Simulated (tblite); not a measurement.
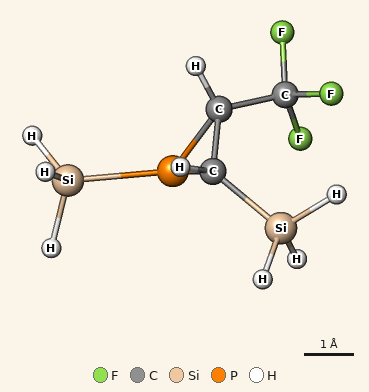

Starting structure of C3H8F3PSi2. A ball-and-stick model, seen at a tilt.

Computed with tblite 0.8.0, GFN2-xTB geometry optimisation, gas phase.

```xyz
17

F    -2.7932    0.7820   -0.2149
C    -1.6571    1.3907    0.2527
F    -1.5041    1.2218    1.6227
F    -1.7724    2.7485   -0.0421
C    -0.4456    0.8571   -0.5151
C    -0.2056   -0.6196   -0.4555
Si   -1.3024   -1.7454    0.4962
P     0.9712    0.4106    0.5793
Si    3.0247    0.2850   -0.1378
H    -0.2990    1.3575   -1.4824
H     0.1944   -1.0305   -1.4202
H    -0.9297   -3.1458    0.1899
H    -1.1629   -1.5284    1.9504
H    -2.6884   -1.5846    0.0422
H     3.7067    1.5728   -0.2108
H     3.7632   -0.6040    0.8017
H     3.0932   -0.3558   -1.4662
```

Predict the outcome.

Answer. The energy falls by 0.750 eV in 76 geometry steps. The atom that moves furthest after the best rigid fit is F1 (0.62 Å). Largest moves by element: F 0.62 Å, H 0.57 Å, P 0.42 Å, C 0.33 Å, Si 0.27 Å. Among the contacts that change: P8–Si9 2.179 → 2.254 Å, C6–Si7 1.837 → 1.904 Å, C2–F3 1.389 → 1.339 Å, C2–C5 1.530 → 1.491 Å. Bond angles that change, for instance: C5–P8–Si9 122.9° → 98.1°, C6–P8–Si9 112.2° → 101.0°, F1–C2–F3 111.9° → 106.1°. The run took 0.6 s on 1 thread of Arm Neoverse V2 (shared host).

The structure at the end:

```xyz
17

F    -2.5327    1.1699   -0.6157
C    -1.4567    1.4053    0.1655
F    -1.8109    1.0438    1.4048
F    -1.3116    2.7420    0.1863
C    -0.2267    0.7243   -0.3323
C    -0.0905   -0.7634   -0.1798
Si   -1.4667   -1.8483    0.5649
P     1.0092    0.2249    0.9499
Si    2.8678    0.4103   -0.3117
H     0.1105    1.1863   -1.2573
H     0.4271   -1.2301   -1.0139
H    -0.9993   -3.2192    0.3484
H    -1.6307   -1.5784    1.9873
H    -2.6896   -1.6058   -0.1984
H     3.2517    1.8209   -0.3658
H     3.9004   -0.3943    0.3366
H     2.6416   -0.0764   -1.6786
```

After the run, drawn alike:

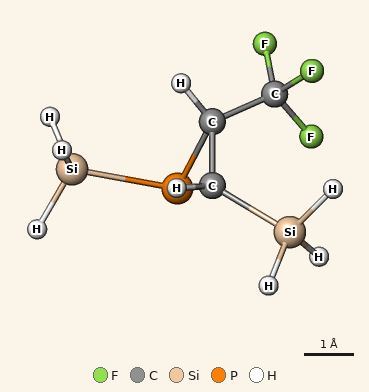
